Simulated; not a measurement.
System: KI, space group P4/mmm (No. 123), 2 atoms in the cell, CsCl type, uniaxial (x) strain −5.4%.

```cif
data_structure
_symmetry_space_group_name_H-M 'P 1'
_symmetry_Int_Tables_number 1
_cell_length_a 4.0579
_cell_length_b 4.2909
_cell_length_c 4.2909
_cell_angle_alpha 90.000
_cell_angle_beta 90.000
_cell_angle_gamma 90.000
_cell_volume 74.72
loop_
_atom_site_label
_atom_site_type_symbol
_atom_site_fract_x
_atom_site_fract_y
_atom_site_fract_z
_atom_site_occupancy
K1 K 0.00000 0.00000 0.00000 1
I1 I 0.50000 0.50000 0.50000 1
```

Level of theory: DFT, r2SCAN, plane waves, PAW, no spin polarisation, 6×6×6 k mesh.

Predict the main features of the density of states.

There is a gap; over the k points computed it is 3.91 eV (indirect; the smallest direct gap is 4.07 eV). The upper group of valence states starts about 2.8 eV under the valence-band top (which lies at −2.0 eV on this axis), with a gap beneath it; it holds about 6 electrons a cell.

Spin-orbit coupling is left out, which matters for I.

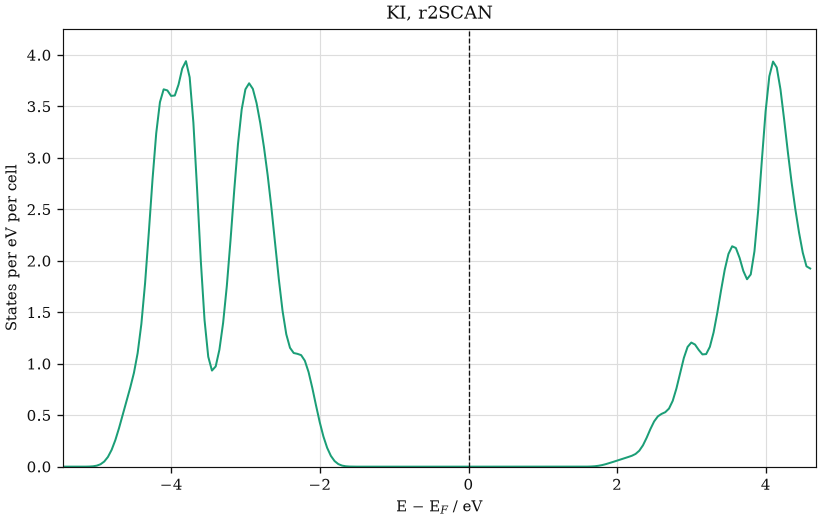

Density of states. Energies are counted from the Fermi level, put mid-gap where there is a gap. The curve is built from the levels of the k mesh with Gaussians 0.3 eV wide, which also blur the band edges.

Run time: the r2SCAN single point behind this (2 atoms in its input) needed 18 s (wall time) on 4 threads (processor not recorded). Launch command: `dft run input.yaml --threads 4 --pin off --max-ram 3686MiB --backend cpu --events-out ev --progress --plain --runs-dir out`. The program was a development build.
